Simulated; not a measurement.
# λ, α²F and ρ(T) of NbCr2 in the C11b ordering

How good a conductor is NbCr2 in the C11b ordering when only phonons scatter, and how much computing does the answer need?

Calculated with an electronic-structure code; DFT PBEsol, scalar-relativistic, plane waves, PAW.

The structure was built from a prototype and need not be the compound's stable phase.

## Step 1: Starting point

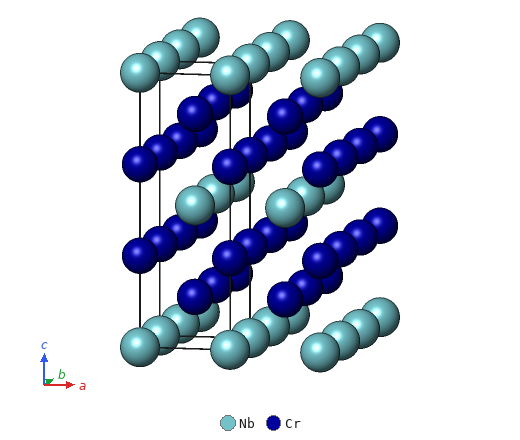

Start, viewed slightly off an axis; niobium teal, chromium blue. 2×3×1 cells are drawn. This picture shows the conventional cell, with its axes. Some periodic images of atoms are drawn too.

As a file:

```cif
data_structure
_symmetry_space_group_name_H-M 'I4/mmm'
_symmetry_Int_Tables_number 139
_cell_length_a 3.0331
_cell_length_b 3.0331
_cell_length_c 9.0994
_cell_angle_alpha 90.000
_cell_angle_beta 90.000
_cell_angle_gamma 90.000
_cell_volume 83.71
loop_
_atom_site_label
_atom_site_type_symbol
_atom_site_symmetry_multiplicity
_atom_site_Wyckoff_symbol
_atom_site_fract_x
_atom_site_fract_y
_atom_site_fract_z
_atom_site_occupancy
Nb1 Nb 2 a 0.00000 0.00000 0.00000 1
Cr1 Cr 4 e 0.00000 0.00000 0.33333 1
```

## Step 2: Rough relaxation

The start is far from rest, so a relaxation with loose thresholds does the first part.

File input.yaml:

```yaml
crystal:
  lattice:
    - [3.03312, 0.0, 0.0]
    - [0.0, 3.03312, 0.0]
    - [1.51656, 1.51656, 4.54969]
  atoms:
    - { symbol: Nb, position: [0.0, 0.0, 0.0] }
    - { symbol: Cr, position: [0.66666667, 0.66666667, 0.66666667] }
    - { symbol: Cr, position: [0.33333333, 0.33333333, 0.33333333] }
kpoints:
  mp_grid: { grid: [8, 8, 8] }
hamiltonian:
  xc: pbesol
scf:
  occupations: { method: gaussian, width: 0.1 }
output:
  forces: true
  stress: true
  eigenvalues: true
relax:
  adjacent_minimum: "off"
  f_tol: 0.05
  max_steps: 80
  cell: { stress_tol: 0.5 }
```

Command:

```
dft run input.yaml --threads 4 --pin off --max-ram 8192MiB --backend cpu --events-out ev --progress --plain --runs-dir out
```

Numbers of over 12 decimals in the logs are rounded to 6 here.

Output:

```text
The last accepted step is kept in <dir> (removed where the run ends without a failure and the disk answers)
Engine: dft, x86_64-unknown-linux-gnu
Pseudopotentials: kind: paw
Pseudopotential: Nb, paw, valence charge 13, recommended cutoff 420 eV (normal), Nb.paw
Pseudopotential: Cr, paw, valence charge 14, recommended cutoff 420 eV (normal), Cr.paw
Functional definition: PBEsol
  exchange = pbesol_x
  correlation = pbesol_c
Crystal: 3 atoms, lattice volume = 41.856 Å³
Basis set: ecut = 420 eV, 779 PW (Γ), exchange–correlation on 48×48×72 points (8 copies of the dense FFT grid, shifted against one another)
Bands: 25, of which v1, the nominal top of the filled ones, is band 21 counted from 1 (20 counted from 0)
Symmetry: 16 space group operations
Space group: I4/mmm (ITA 139), of the structure as read, at distance tolerance 3.5e-5 Å
k-points: 59 of 512
Non-local potential: Nb, projectors of the file, l = 0: 3, l = 1: 2, l = 2: 2, l = 3: 1
Non-local potential: Cr, projectors of the file, l = 0: 3, l = 1: 2, l = 2: 3, l = 3: 1
PAW form: soft (Blöchl's): semilocal exchange-correlation on the pseudo side does not see the compensation charge
PAW frozen core: Nb, regenerated for the run's functional, and the local potential with it (the file was generated under x = pbe(κ = 0.804, μ = 0.219515), c = pbe(β = 0.066725))
PAW frozen core: Cr, regenerated for the run's functional, and the local potential with it (the file was generated under x = pbe(κ = 0.804, μ = 0.219515), c = pbe(β = 0.066725))
PAW one-centre angular grid: Nb, 590 points (default); XC on 64 Gauss nodes
PAW one-centre angular grid: Cr, 590 points (default); XC on 64 Gauss nodes
Initial density: superposition of atomic densities (neutral atoms: chi_scale 0, normalization atom), corrected by the library's trained network
Initial wavefunctions: pseudopotential atomic-orbital guess
Functional: x = pbesol(κ = 0.804, μ = 0.123457), c = pbesol(β = 0.046)
SCF iter   1: F=—  HF=-11193.397930 eV  |F-HF|=—  |Δ(HF+E_count)|=         —  Δρ=1.05e-2  dr2=3.09e-2  ethr=1.77e-3  ⟨swp⟩=3.6  Hψ=5008  notcnv=0
preconditioner: auto → Kerker (q_TF=auto, 2.719 Å⁻¹)  [metal: Δε(μ)=0.033 eV  Ē_g=3.282 eV  σ=0.100 eV  W_gap=0.18  n_scr=10 (ndim 8)  ℏωp=23.7 eV  f_vac=0.000  D(μ)=2.54/eV (n_scr^D=32)]
SCF iter   2: F=—  HF=-11193.392880 eV  |F-HF|=—  |Δ(HF+E_count)|=   5.05e-3  Δρ=2.98e-3  dr2=5.34e-3  ethr=7.53e-5  ⟨swp⟩=2.0  Hψ=2559  notcnv=0  defer=8
SCF iter   3: F=—  HF=-11193.392252 eV  |F-HF|=—  |Δ(HF+E_count)|=   6.28e-4  Δρ=1.53e-3  dr2=1.57e-3  ethr=1.30e-5  ⟨swp⟩=1.0  Hψ=1469  notcnv=0  defer=8
SCF iter   4: F=—  HF=-11193.392006 eV  |F-HF|=—  |Δ(HF+E_count)|=   2.46e-4  Δρ=2.30e-4  dr2=2.95e-5  ethr=3.83e-6  ⟨swp⟩=2.0  Hψ=1957  notcnv=0  defer=8
SCF iter   5: F=—  HF=-11193.392001 eV  |F-HF|=—  |Δ(HF+E_count)|=   4.32e-6  Δρ=4.45e-5  dr2=8.09e-7  ethr=7.20e-8  ⟨swp⟩=2.0  Hψ=1945  notcnv=0  defer=8
SCF iter   6: F=-11193.392001 eV  HF=-11193.392001 eV  |F-HF|=4.00e-8  |Δ(HF+E_count)|=   2.23e-7  Δρ=1.43e-5  dr2=7.16e-8  ethr=2.44e-10  ⟨swp⟩=5.3  Hψ=5670  notcnv=0
SCF 1 converged in 6 iterations: F = -11193.392001 eV  dr2 = 7.16e-8
  greatest PAW one-centre occupation: 1.000 electrons in one spin orbital (limit 2), on the Cr atom at site 2 (counted from 0), in its partial waves of l = 0
relax step   1: F+E_penalty+E_count = -11193.39200093 eV  Δ(F+E_penalty+E_count) = +0.000e0 eV  max|allowed force component| = 1.365e0 eV/Å  Δτ_max = 0.0000 Å  P = -9.062 GPa  Ω = 41.856 Å³  (6 SCF iters, dr2 threshold 1.00e-7 eV, accepted)
Crystal: 3 atoms, lattice volume = 39.179 Å³
Basis set: ecut = 420 eV, 747 PW (Γ), exchange–correlation on 48×48×72 points (8 copies of the dense FFT grid, shifted against one another)
Initial density: handed on by an earlier stage of this run
Initial wavefunctions: those handed on with the density
iter 1 solved again at ethr=2.38e-4 eV; its pass at ethr=3.10e-3 eV (dr2=9.77e-2 eV) is discarded
SCF iter   1: F=—  HF=-11193.566175 eV  |F-HF|=—  |Δ(HF+E_count)|=         —  Δρ=2.03e-2  dr2=9.85e-2  ethr=2.38e-4  ⟨swp⟩=1.0  Hψ=7973  notcnv=0
preconditioner: auto → Kerker (q_TF=auto, 2.749 Å⁻¹)  [metal: Δε(μ)=0.011 eV  Ē_g=3.522 eV  σ=0.100 eV  W_gap=0.06  n_scr=10 (ndim 8)  ℏωp=24.5 eV  f_vac=0.000  D(μ)=2.57/eV (n_scr^D=32)]
SCF iter   2: F=—  HF=-11193.543838 eV  |F-HF|=—  |Δ(HF+E_count)|=   2.23e-2  Δρ=1.09e-2  dr2=3.96e-2  ethr=2.38e-4  ⟨swp⟩=1.6  Hψ=2098  notcnv=0
SCF iter   3: F=—  HF=-11193.536772 eV  |F-HF|=—  |Δ(HF+E_count)|=   7.07e-3  Δρ=2.22e-3  dr2=1.64e-3  ethr=9.66e-5  ⟨swp⟩=2.3  Hψ=2281  notcnv=0
SCF iter   4: F=—  HF=-11193.536385 eV  |F-HF|=—  |Δ(HF+E_count)|=   3.87e-4  Δρ=7.37e-4  dr2=3.37e-4  ethr=3.99e-6  ⟨swp⟩=2.9  Hψ=2638  notcnv=0
SCF iter   5: F=—  HF=-11193.536328 eV  |F-HF|=—  |Δ(HF+E_count)|=   5.73e-5  Δρ=2.08e-4  dr2=1.63e-5  ethr=8.23e-7  ⟨swp⟩=2.0  Hψ=1850  notcnv=0
SCF iter   6: F=—  HF=-11193.536323 eV  |F-HF|=—  |Δ(HF+E_count)|=   5.26e-6  Δρ=2.92e-5  dr2=2.90e-7  ethr=7.32e-10  ⟨swp⟩=3.3  Hψ=6195  notcnv=0
SCF iter   7: F=-11193.536322 eV  HF=-11193.536323 eV  |F-HF|=1.02e-8  |Δ(HF+E_count)|=   5.18e-8  Δρ=7.59e-6  dr2=1.75e-8  ethr=7.07e-10  ⟨swp⟩=2.0  Hψ=4897  notcnv=0
the search or the solves at the SCF's close seem to have found levels that the self-consistency loop had missed (the run counts 1). By its estimate they hold under 1e-12 electrons; where the run keeps them, the occupations were computed again with them
SCF 2 converged in 7 iterations: F = -11193.536322 eV  dr2 = 1.75e-8
relax step   2: F+E_penalty+E_count = -11193.53632250 eV  Δ(F+E_penalty+E_count) = -1.443e-1 eV  max|allowed force component| = 1.803e-1 eV/Å  Δτ_max = 0.0836 Å  P = +5.026 GPa  Ω = 39.179 Å³  energy of the carried Pulay correction = +9.628e-4 eV  (7 SCF iters, dr2 threshold 3.00e-7 eV, accepted)
Crystal: 3 atoms, lattice volume = 39.768 Å³
iter 1 solved again at ethr=1.56e-5 eV; its pass at ethr=3.10e-3 eV (dr2=6.38e-3 eV) is discarded
SCF iter   1: F=—  HF=-11193.577363 eV  |F-HF|=—  |Δ(HF+E_count)|=         —  Δρ=4.92e-3  dr2=6.21e-3  ethr=1.56e-5  ⟨swp⟩=1.5  Hψ=8091  notcnv=0
preconditioner: auto → Kerker (q_TF=auto, 2.742 Å⁻¹)  [metal: Δε(μ)=0.043 eV  Ē_g=3.449 eV  σ=0.100 eV  W_gap=0.23  n_scr=10 (ndim 8)  ℏωp=24.3 eV  f_vac=0.000  D(μ)=2.17/eV (n_scr^D=24)]
SCF iter   2: F=—  HF=-11193.577195 eV  |F-HF|=—  |Δ(HF+E_count)|=   1.67e-4  Δρ=2.57e-3  dr2=1.04e-3  ethr=1.52e-5  ⟨swp⟩=1.5  Hψ=1541  notcnv=0
SCF iter   3: F=—  HF=-11193.577258 eV  |F-HF|=—  |Δ(HF+E_count)|=   6.21e-5  Δρ=7.07e-4  dr2=1.35e-4  ethr=2.53e-6  ⟨swp⟩=2.1  Hψ=1888  notcnv=0
SCF iter   4: F=—  HF=-11193.577241 eV  |F-HF|=—  |Δ(HF+E_count)|=   1.67e-5  Δρ=1.71e-4  dr2=1.12e-5  ethr=3.30e-7  ⟨swp⟩=2.0  Hψ=1911  notcnv=0
SCF iter   5: F=—  HF=-11193.577240 eV  |F-HF|=—  |Δ(HF+E_count)|=   8.88e-7  Δρ=3.77e-5  dr2=5.13e-7  ethr=2.74e-8  ⟨swp⟩=2.0  Hψ=1874  notcnv=0
SCF iter   6: F=-11193.577240 eV  HF=-11193.577240 eV  |F-HF|=6.87e-8  |Δ(HF+E_count)|=   3.47e-8  Δρ=1.36e-5  dr2=7.34e-8  ethr=7.32e-10  ⟨swp⟩=3.9  Hψ=4330  notcnv=0
SCF 3 converged in 6 iterations: F = -11193.577240 eV  dr2 = 7.34e-8
relax step   3: F+E_penalty+E_count = -11193.57723994 eV  Δ(F+E_penalty+E_count) = -4.092e-2 eV  max|allowed force component| = 1.920e-1 eV/Å  Δτ_max = 0.0041 Å  P = +1.069 GPa  Ω = 39.768 Å³  energy of the carried Pulay correction = +7.456e-4 eV  (6 SCF iters, dr2 threshold 3.00e-7 eV, accepted)
[...]
relax step   4: F+E_penalty+E_count = -11193.57931624 eV  Δ(F+E_penalty+E_count) = -2.076e-3 eV  max|allowed force component| = 5.583e-2 eV/Å  Δτ_max = 0.0065 Å  P = +0.367 GPa  Ω = 39.887 Å³  energy of the carried Pulay correction = +7.022e-4 eV  (6 SCF iters, dr2 threshold 3.00e-7 eV, accepted)
[...]
relax step   5: F+E_penalty+E_count = -11193.57952363 eV  Δ(F+E_penalty+E_count) = -2.074e-4 eV  max|allowed force component| = 8.330e-4 eV/Å  Δτ_max = 0.0029 Å  P = +0.015 GPa  Ω = 39.947 Å³  energy of the carried Pulay correction = +6.802e-4 eV  (6 SCF iters, dr2 threshold 1.95e-7 eV, accepted)
Basis set: ecut = 420 eV, 747 PW (Γ), exchange–correlation on 40×40×72 points (8 copies of the dense FFT grid, shifted against one another)
Initial wavefunctions: pseudopotential atomic-orbital guess (no wavefunctions were taken with the density)
iter 1 solved again at ethr=2.38e-8 eV; its pass at ethr=3.10e-3 eV (dr2=9.76e-6 eV) is discarded
SCF iter   1: F=—  HF=-11193.579007 eV  |F-HF|=—  |Δ(HF+E_count)|=         —  Δρ=5.46e-5  dr2=1.35e-7  ethr=2.38e-8  ⟨swp⟩=3.0  Hψ=9135  notcnv=0
preconditioner: auto → Kerker (q_TF=auto, 2.740 Å⁻¹)  [metal: Δε(μ)=0.016 eV  Ē_g=3.440 eV  σ=0.100 eV  W_gap=0.09  n_scr=10 (ndim 8)  ℏωp=24.2 eV  f_vac=0.000  D(μ)=2.17/eV (n_scr^D=24)]
SCF iter   2: F=—  HF=-11193.578975 eV  |F-HF|=—  |Δ(HF+E_count)|=   3.24e-5  Δρ=2.89e-5  dr2=3.90e-8  ethr=3.30e-10  ⟨swp⟩=2.3  Hψ=2348  notcnv=0
iter 3 did not close the SCF: its close was put off for the readings that it lacked (scf_convergence_deferred on its scf_iter line)
SCF iter   3: F=-11193.578975 eV  HF=-11193.578975 eV  |F-HF|=3.09e-11  |Δ(HF+E_count)|=   6.06e-8  Δρ=1.14e-6  dr2=2.00e-10  ethr=9.52e-11  ⟨swp⟩=2.1  Hψ=2384  notcnv=0
iter 4 did not close the SCF: its close was put off for the readings that it lacked (scf_convergence_deferred on its scf_iter line)
SCF iter   4: F=-11193.578975 eV  HF=-11193.578975 eV  |F-HF|=4.55e-11  |Δ(HF+E_count)|=  6.00e-11  Δρ=4.17e-7  dr2=6.51e-11  ethr=1.00e-12  ⟨swp⟩=2.1  Hψ=1971  notcnv=0
iter 5 did not close the SCF: its close was put off for the readings that it lacked (scf_convergence_deferred on its scf_iter line)
SCF iter   5: F=-11193.578975 eV  HF=-11193.578975 eV  |F-HF|=2.00e-11  |Δ(HF+E_count)|=    0.00e0  Δρ=2.25e-7  dr2=1.90e-11  ethr=1.00e-12  ⟨swp⟩=1.1  Hψ=1482  notcnv=0
SCF iter   6: F=-11193.578975 eV  HF=-11193.578975 eV  |F-HF|=3.64e-12  |Δ(HF+E_count)|=  1.82e-12  Δρ=2.82e-8  dr2=3.18e-13  ethr=1.00e-12  ⟨swp⟩=1.2  Hψ=3213  notcnv=0
SCF 6 converged in 6 iterations: F = -11193.578975 eV  dr2 = 3.18e-13
relax step   6: F+E_penalty+E_count = -11193.57897479 eV  Δ(F+E_penalty+E_count) = +5.488e-4 eV  max|allowed force component| = 8.396e-4 eV/Å  Δτ_max = 0.0000 Å  P = +0.003 GPa  Ω = 39.947 Å³  stress off target by 7.12e-3 GPa  SCF on the basis re-selected at this cell (its energy is not comparable with the rows above)  (6 SCF iters)
basis re-selected at this cell: Δ(F+E_penalty+E_count) = +5.488e-4 eV, ΔP = -0.012 GPa vs the last step (what re-selecting the basis moved, of the pressure what is left beyond the Pulay correction that the steps carried, after the strain that the cell walked since its last selection, with what the two solves' SCF thresholds leave and, on support functions, any second-order correction that the steps lacked; it is no measure of the basis error at this ecutwfc). The dense FFT grid was sized anew with the basis: this SCF ran on 20×20×36 points, the steps before it on 24×24×36, so part of this shift can come from that change (see relax.cell in the input reference). [rest of the remark cut]
SCF converged after 6 iterations
Free energy (F): -11193.578975 eV
Harris-Foulkes:  -11193.578975 eV  (|F-HF|=3.64e-12)
Internal energy: -11193.568136 eV  (E = F + TS)
E sigma→0 (E₀):  -11193.573556 eV
Entropy (-TS):   -0.010839 eV (-3.613 meV/atom)
Fermi energy:    19.283238 eV
--- Per-component energies (eV) ---
  E_band       = -336.767507
  E_kinetic    = 1086.599652
  E_local      = -3159.260711  (includes V_loc(G=0)·N_el)
  E_nonlocal   = 282.214626
  E_hartree    = 1306.429653
  E_xc         = -454.076572
  E_vxc        = -570.790346  (∫ρ·V_xc dr)
  E_paw        = -5352.893004  (= ΣΔE_a)
  E_vpaw       = -588.390728  (= ΣTr[D̂ρ^β])
  E_aug_tail   = 0.000691  (compensation charges beyond the density's cutoff)
  E_ewald      = -4903.091180
  E_core_change = 0.508708  (= ΣΔE_core)
  E_smearing   = -0.010839  (= −TS)
  E_closure    = 0.000000  (closes the sum)
  Σ components = -11193.578975   (vs F -11193.578975, Δ=0.00e0)
--- Forces (eV/Å), atoms counted from 1 ---
  atom   1  Nb     0.00000000     0.00000000     0.00000000
  atom   2  Cr     0.00000000     0.00000000     0.00083964
  atom   3  Cr    -0.00000000     0.00000000    -0.00083964
  max |Σ_I F_I| component: 1.08e-19 eV/Å
--- Stress (GPa, compression-positive) ---
        0.000524       0.000000       0.000000
        0.000000       0.000524       0.000000
        0.000000       0.000000       0.007124
  P = ⅓ Tr σ = 0.0027 GPa (0.027 kbar)
--- Band table (eV; the first three rows and the last of 59) ---
  k-point 0: bands = [... 17 lower, 18.6699, 18.6911, 18.6911, 19.9377, 19.9377, 20.8496, 20.9569, 20.9631]
  k-point 1: bands = [... 17 lower, 18.6874, 18.6874, 18.7048, 19.6896, 19.6896, 20.7230, 20.8679, 20.9469]
  k-point 2: bands = [... 17 lower, 18.6854, 18.6854, 18.7985, 19.2973, 19.2973, 20.3589, 20.6559, 20.8752]
  k-point 58: bands = [... 17 lower, 17.5315, 17.5315, 19.7565, 19.7565, 20.4493, 20.6915, 20.7075, 20.7977]
--- Relaxed structure (5 steps of the walk, 5 accepted, 1 SCFs on fresh bases) ---
  F+E_penalty+E_count = -11193.57897479 eV   max|allowed force component| = 8.396e-4 eV/Å   (the final SCF, on the basis selected at the relaxed cell)
  cell:  # Å, volume = 39.9470 Å³
    - [2.967921, 0, 0.0]
    - [0, 2.967921, 0.0]
    - [1.483960, 1.483960, 4.535019]
  atoms:
    - { symbol: Nb, position: [0, 0, 0.0] }
    - { symbol: Cr, position: [0.676442, 0.676442, 0.647116] }
    - { symbol: Cr, position: [0.323558, 0.323558, 0.352884] }
```

The job ended after 4.5 s (4 threads of Intel Xeon Platinum 8375C at 2.90GHz (Ice Lake), shared host; peak memory 0.46 GiB; 16 s of CPU time).

Relaxation path:

```
step  energy less that of the first step (eV)  largest force component (eV/Å)  pressure (GPa)  volume (Å³)
   1                                   0.0000                          1.3654           -9.06        41.86
   2                                  -0.1443                          0.1803            5.03        39.18
   3                                  -0.1852                          0.1920            1.07        39.77
   4                                  -0.1873                          0.0558            0.37        39.89
   5                                  -0.1875                          0.0008            0.01        39.95
  6*                                  -0.1870                          0.0008            0.00        39.95
```

Relaxation steps marked * repeat the geometry before them on a plane-wave basis chosen anew for their cell, so energy and pressure can jump there.

The run keeps the 16 symmetry operations that it works with, so distortions that break them were not tested.

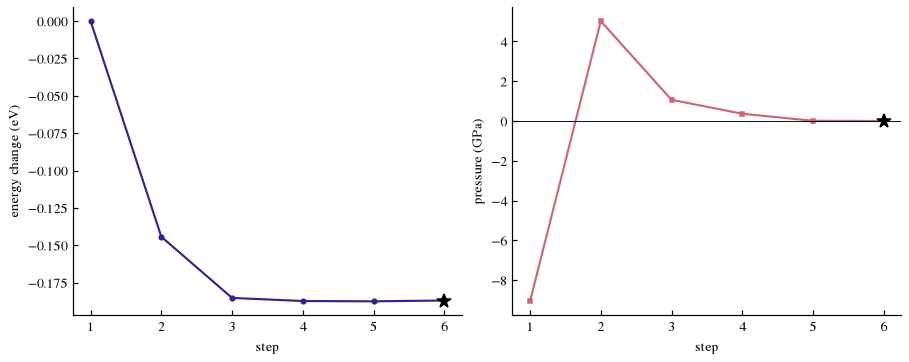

Energy and pressure along the relaxation. Stars mark steps on a basis chosen anew.

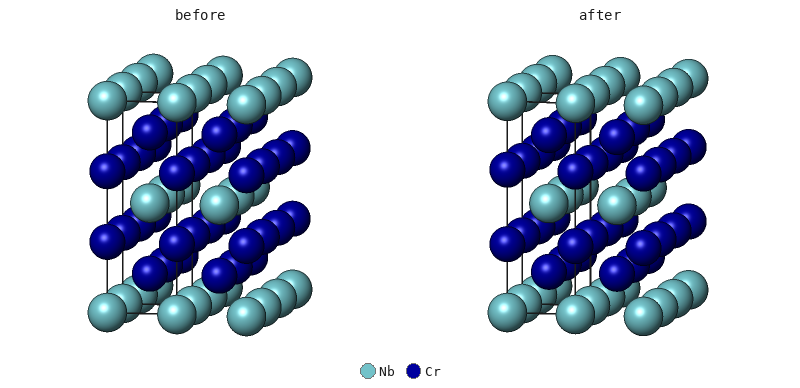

The structure before and after the relaxation, drawn at the same scale.

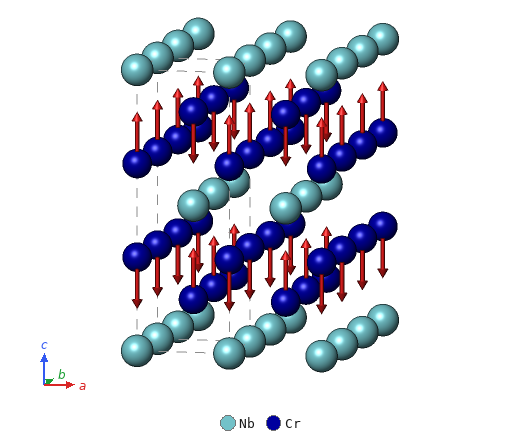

Displacements in the relaxation, exaggerated, measured against the changing cell; the longest in the cell stands for 0.09 Å. 2×3×1 conventional cells are drawn. Some periodic images of atoms are drawn too.

```csv
"conventional cell, symmetrised",before,after,change
a (Å),3.033,2.968,-2.1 %
b (Å),3.033,2.968,-2.1 %
c (Å),9.099,9.070,-0.3 %
volume (Å³/atom),13.95,13.32,-4.6 %
```

The atoms that moved most (Å, as changes of fractional coordinates times the final cell):

```
atom     dx     dy      dz  length
 Cr2  0.000  0.000  -0.089   0.089
 Cr3  0.000  0.000   0.089   0.089
```

Final coordinates:

```xyz
3
Lattice="2.9679 0.0000 0.0000 0.0000 2.9679 0.0000 1.4840 1.4840 4.5350" Properties=species:S:1:pos:R:3 pbc="T T T"
Nb    0.0000    0.0000    0.0000
Cr    2.9679    2.9679    2.9347
Cr    1.4840    1.4840    1.6003
```

Numbers from this step:

```
pressure          : 0.002724 GPa
volume per atom   : 13.32 Å³
metallic on mesh  : yes
gap on the k-mesh : 0 eV
```

The largest force is now 8.4e-4 eV/Å and the largest stress component 0.0071 GPa.

(Continued in part 2 of 5.)

[Logs are printed without paths, hosts, clocks, repeated set-up lines and the standing remarks that a program may print on its own settings, such as how far it seeks lower states.]

[Hosts, paths, dates, database ids (printed as entryN), source tags and the programs' standing remarks are cut or masked in the printed files.]
